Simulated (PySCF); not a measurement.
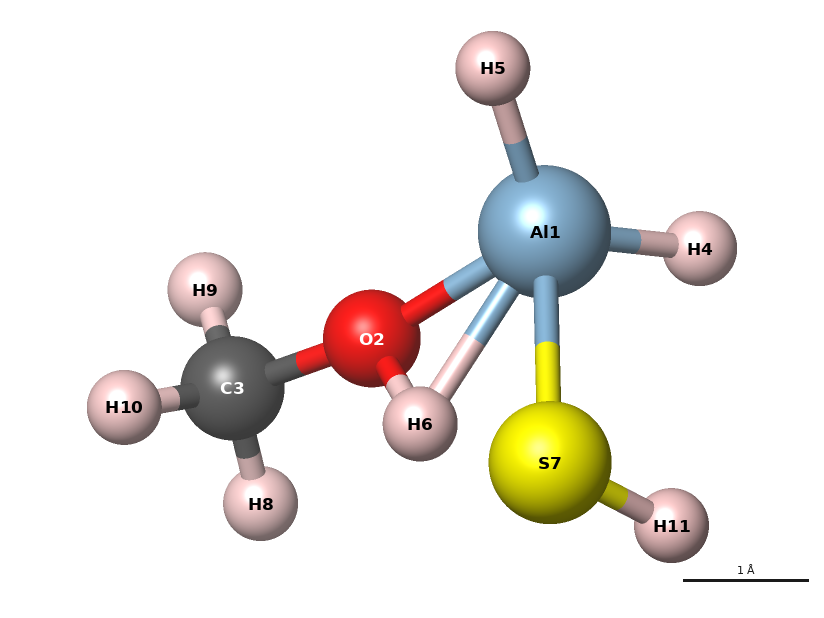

Source: calculation with PySCF.

The view is orthographic, and the bar gives the scale. Geometry: start.

Write Cartesian coordinates in Å in the frame of the picture: x to the right, y up, z towards the viewer, origin at the mean of the atomic positions.

```xyz
11
CH7AlOS
Al   1.03   0.97   0.47
O   -0.35   0.12  -0.25
C   -1.47  -0.28  -1.02
H    2.28   0.84  -0.44
H    0.62   2.28   1.17
H    0.04  -0.56   0.62
S    1.08  -0.87   1.94
H   -1.24  -1.20  -1.56
H   -1.69   0.51  -1.74
H   -2.34  -0.43  -0.37
H    2.05  -1.38   1.18
```

Timing: the PBE0-D4/def2-SVP run behind this (11 atoms in its input) took 2.1 min (wall time) on 4 threads of Arm Neoverse V1. The host was shared with other jobs, which can slow a run.
